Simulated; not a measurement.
Run report: F₂, geometry relaxation

- system: F₂
- method: RKS PBE0-D4/def2-TZVPD

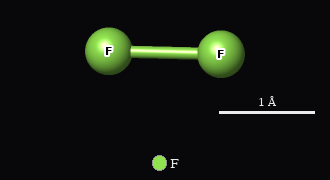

*The structure as given in the input (ball-and-stick view, seen at a tilt).*

Bond lengths as drawn: F–F 1.20 Å.

The input
```yaml
crystal:
  periodic: [false, false, false]
  atoms:
    - { symbol: F, position_ang: [0.0, 0.0, 0.0] }
    - { symbol: F, position_ang: [1.2, 0.0, 0.0] }
basis:
  gaussian: { orbitals: def2-TZVPD }
hamiltonian:
  xc: pbe0
  dispersion: d4
output:
  forces: true
relax:
  f_tol: 0.003
  max_steps: 120
```

Run as:
```bash
dft run input.yaml --threads 1 --pin off --max-ram 2560MiB --backend cpu --events-out ev --progress --plain --runs-dir out
```

What the program printed
```
The last accepted step is kept in [file] (removed where the run ends without a failure and the disk answers)
Engine: dft, aarch64-unknown-linux-gnu
Functional definition: PBE0
  parameter a = 0.25
  parameter kappa = 0.804
  parameter beta = 0.06672455060314922
  exchange = (1 - a)*pbe_x(kappa = kappa, mu = beta*pi^2/3) + a*exact_x
  correlation = pbe_c(beta = beta)
394 factors; their error is unknown
mean field evaluation 1: about -5424.8412 eV, gradient 2.0e1 eV
mean field evaluation 2: about -5425.1686 eV, gradient 9.2e0 eV
mean field evaluation 4: about -5425.2518 eV, gradient 4.0e-1 eV
mean field evaluation 8: about -5425.2690 eV, gradient 3.2e-4 eV
mean field -5425.26897960 eV, -199.3749576210 hartree, gradient 1.4e-6 eV, S^2 0.000000; 0 other end points of the search recorded, 0 dependent functions left out
the calculation of the forces begins
reference -5425.26901014 eV, -199.3749587433 hartree; 9, 9 occupied and 71, 71 virtual orbitals, 394 factors
relax step   1: F+E_penalty+E_count = -5425.27315086 eV  Δ(F+E_penalty+E_count) = +0.000e0 eV  max|allowed force component| = 1.288e1 eV/Å  Δτ_max = 0.0000 Å  (25 SCF iters, accepted)
these checks for a lower state are left out or cut short: starts, cluster_reference, orbital_swaps, neighbouring_geometries, increment
394 factors; their error is unknown
mean field evaluation 16: about -5426.1354 eV, gradient 2.5e-1 eV
mean field -5426.15002788 eV, -199.4073355481 hartree, gradient 8.7e-6 eV, S^2 0.000000; 0 other end points of the search recorded, 0 dependent functions left out
the calculation of the forces begins
reference -5426.15005740 eV, -199.4073366327 hartree; 9, 9 occupied and 71, 71 virtual orbitals, 394 factors
relax step   2: F+E_penalty+E_count = -5426.15419544 eV  Δ(F+E_penalty+E_count) = -8.810e-1 eV  max|allowed force component| = 2.553e0 eV/Å  Δτ_max = 0.0619 Å  (33 SCF iters, accepted)
these checks for a lower state are left out or cut short: starts, cluster_reference, orbital_swaps, neighbouring_geometries, increment
394 factors; their error is unknown
mean field -5426.20739423 eV, -199.4094437225 hartree, gradient 5.6e-6 eV, S^2 0.000000; 0 other end points of the search recorded, 0 dependent functions left out
the calculation of the forces begins
reference -5426.20742364 eV, -199.4094448034 hartree; 9, 9 occupied and 71, 71 virtual orbitals, 394 factors
relax step   3: F+E_penalty+E_count = -5426.21156034 eV  Δ(F+E_penalty+E_count) = -5.736e-2 eV  max|allowed force component| = 6.805e-1 eV/Å  Δτ_max = 0.0181 Å  (26 SCF iters, accepted)
these checks for a lower state are left out or cut short: starts, cluster_reference, orbital_swaps, neighbouring_geometries, increment
394 factors; their error is unknown
mean field evaluation 32: about -5426.1952 eV, gradient 1.5e0 eV
mean field -5426.21244403 eV, -199.4096292994 hartree, gradient 1.7e-5 eV, S^2 0.000000; 0 other end points of the search recorded, 0 dependent functions left out
the calculation of the forces begins
reference -5426.21247342 eV, -199.4096303792 hartree; 9, 9 occupied and 71, 71 virtual orbitals, 394 factors
relax step   4: F+E_penalty+E_count = -5426.21660937 eV  Δ(F+E_penalty+E_count) = -5.049e-3 eV  max|allowed force component| = 9.147e-2 eV/Å  Δτ_max = 0.0088 Å  (28 SCF iters, accepted)
these checks for a lower state are left out or cut short: starts, cluster_reference, orbital_swaps, neighbouring_geometries, increment
394 factors; their error is unknown
mean field -5426.21253883 eV, -199.4096327831 hartree, gradient 6.4e-6 eV, S^2 0.000000; 0 other end points of the search recorded, 0 dependent functions left out
the calculation of the forces begins
reference -5426.21256822 eV, -199.4096338631 hartree; 9, 9 occupied and 71, 71 virtual orbitals, 394 factors
relax step   5: F+E_penalty+E_count = -5426.21670429 eV  Δ(F+E_penalty+E_count) = -9.492e-5 eV  max|allowed force component| = 2.055e-2 eV/Å  Δτ_max = 0.0013 Å  (30 SCF iters, accepted)
these checks for a lower state are left out or cut short: starts, cluster_reference, orbital_swaps, neighbouring_geometries, increment
394 factors; their error is unknown
mean field -5426.21254384 eV, -199.4096329672 hartree, gradient 6.4e-6 eV, S^2 0.000000; 0 other end points of the search recorded, 0 dependent functions left out
the calculation of the forces begins
reference -5426.21257323 eV, -199.4096340472 hartree; 9, 9 occupied and 71, 71 virtual orbitals, 394 factors
relax step   6: F+E_penalty+E_count = -5426.21670928 eV  Δ(F+E_penalty+E_count) = -4.989e-6 eV  max|allowed force component| = 4.754e-5 eV/Å  Δτ_max = 0.0002 Å  (31 SCF iters, accepted)
394 factors; their error is unknown
mean field evaluation 64: about -5426.1407 eV, gradient 7.4e0 eV
```

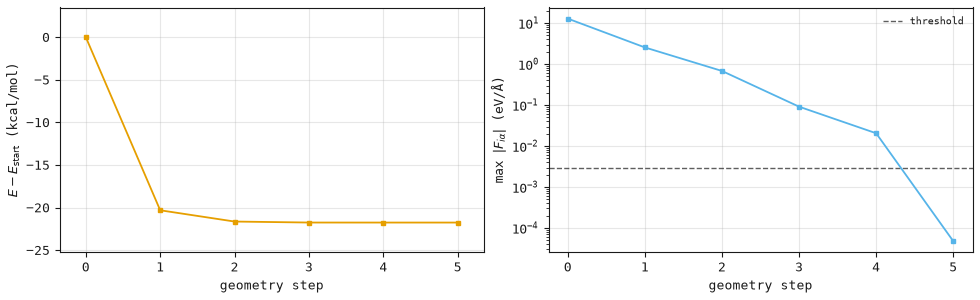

*Progress of the relaxation, step by step (the first geometry is step 0 here and step 1 in the log).*

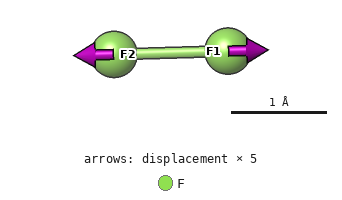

*The starting structure with the displacements as pink arrows, magnified 5 times (ball-and-stick view, seen at a tilt). The two geometries are laid on each other by the best rigid fit.*

The largest moves after the best rigid fit, 0.088 Å, are those of F1 and F2. Among the contacts that change: F1–F2 1.200 → 1.375 Å. The energy falls by 21.8 kcal/mol in 5 geometry steps. Largest force component: 13 eV/Å at the start, under 0.0001 eV/Å at the end. (Atoms are counted from 1 in the order of the input.)

```
mean field -5426.21254384 eV, -199.4096329672 hartree, gradient 6.4e-6 eV, S^2 0.000000; 1 other end points of the search recorded, 0 dependent functions left out
the calculation of the forces begins
reference -5426.21257323 eV, -199.4096340472 hartree; 9, 9 occupied and 71, 71 virtual orbitals, 394 factors
Total energy: -5426.21673867 eV, -199.4097871242 hartree
Atom 0 at    -0.087693     0.000000    -0.000000 Å, force     0.000048     0.000000     0.000000 eV/Å
Atom 1 at     1.287693    -0.000000     0.000000 Å, force    -0.000048    -0.000000    -0.000000 eV/Å
Dipole moment:    -0.000000     0.000000    -0.000000 e Å
```

Trajectory as extended XYZ (Å, eV, eV/Å), 6 frames, from step=1 to step=6
```
2
Properties=species:S:1:pos:R:3:forces:R:3 step=1 energy=-5425.27315
F     0.0000    0.0000    0.0000  -12.8798   0.0000   0.0000
F     1.2000    0.0000    0.0000   12.8798   0.0000   0.0000
2
Properties=species:S:1:pos:R:3:forces:R:3 step=2 energy=-5426.15420
F    -0.0619    0.0000    0.0000   -2.5529   0.0000   0.0000
F     1.2619    0.0000    0.0000    2.5529   0.0000   0.0000
2
Properties=species:S:1:pos:R:3:forces:R:3 step=3 energy=-5426.21156
F    -0.0800    0.0000    0.0000   -0.6805   0.0000   0.0000
F     1.2800    0.0000    0.0000    0.6805   0.0000   0.0000
2
Properties=species:S:1:pos:R:3:forces:R:3 step=4 energy=-5426.21661
F    -0.0888    0.0000    0.0000    0.0915   0.0000   0.0000
F     1.2888    0.0000    0.0000   -0.0915   0.0000   0.0000
2
Properties=species:S:1:pos:R:3:forces:R:3 step=5 energy=-5426.21670
F    -0.0874    0.0000    0.0000   -0.0206   0.0000   0.0000
F     1.2874    0.0000    0.0000    0.0206   0.0000   0.0000
2
Properties=species:S:1:pos:R:3:forces:R:3 step=6 energy=-5426.21671
F    -0.0877    0.0000    0.0000    0.0000   0.0000   0.0000
F     1.2877    0.0000    0.0000    0.0000   0.0000   0.0000
```

Summary

```json
{"quantity": "outcome", "value": "converged"}
{"quantity": "total energy", "value": "−5426.2167 eV"}
{"quantity": "mean-field energy", "value": "−5426.2126 eV"}
{"quantity": "largest force (length of the vector) at the end", "value": "under 0.001 eV/Å"}
{"quantity": "hardware", "value": "1 thread of Arm Neoverse V2, 112 GiB of memory available, shared host"}
{"quantity": "wall time", "value": "4.5 s"}
{"quantity": "peak memory", "value": "0.1 GiB"}
```
